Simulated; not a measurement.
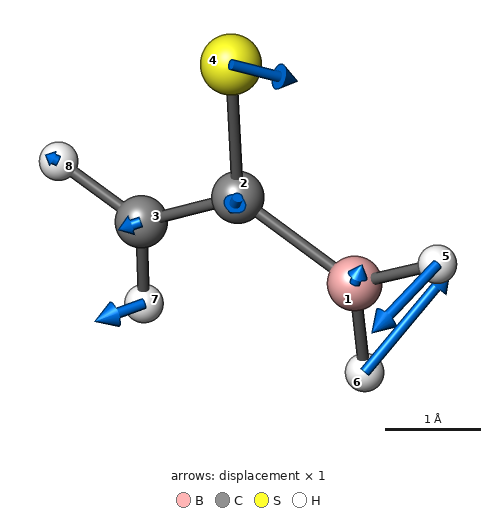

A relaxation of C₂H₄BS (charge −1). The starting structure is drawn; blue arrows show the displacements, at their true length. The two geometries are superimposed by the best rigid fit.

Style: ball-and-stick. Shown from a free direction.

The run was meant to prepare an end point of a later path (torsion) calculation, from a guessed geometry; whether the relaxed structure still is that end point isn't judged here.

Level of theory: RKS BLYP-D4/def2-SVP. Settings: no spin polarisation; force threshold 0.015 eV/Å; at most 40 steps.

Which element moves most?

Answer. Hydrogen: up to 1.42 Å, against 0.84 Å for sulfur.

Describe the change and its energy.

Answer. The atom that moves furthest after the best rigid fit is H6 (1.42 Å). By element the largest moves are H 1.42 Å, S 0.84 Å, C 0.31 Å, B 0.25 Å. Some distances before and after: B1–S4 2.813 → 2.078 Å, B1–H5 1.177 → 1.234 Å, B1–H6 1.186 → 1.234 Å, C2–S4 1.743 → 1.788 Å. Among the angles between lasting bonds that change: B1–C2–S4 118.3° → 76.6°, B1–C2–C3 121.6° → 151.0°, C3–C2–S4 120.1° → 132.4°. Among other motions, torsion angles change about B1–C2 by about 90°. After 14 accepted moves (15 points after the start) the energy has fallen by 24.8 kcal/mol. The largest force component goes from 0.87 to 0.011 eV/Å. The line search rejected the trial step at point 12 of the run, counted from 0.

Limits of the set-up: the basis has no diffuse functions, which an anion needs.

Time and hardware: the BLYP-D4/def2-SVP relaxation behind this (8 atoms in its input) took 39 s (wall time) on one thread of Arm Neoverse V1, with a peak memory of 0.12 GiB. The command was `dft run input.yaml --threads 1 --pin off --max-ram 2048MiB --backend cpu --events-out ev --progress --plain --runs-dir out`. The host was shared, and the program was a development build.
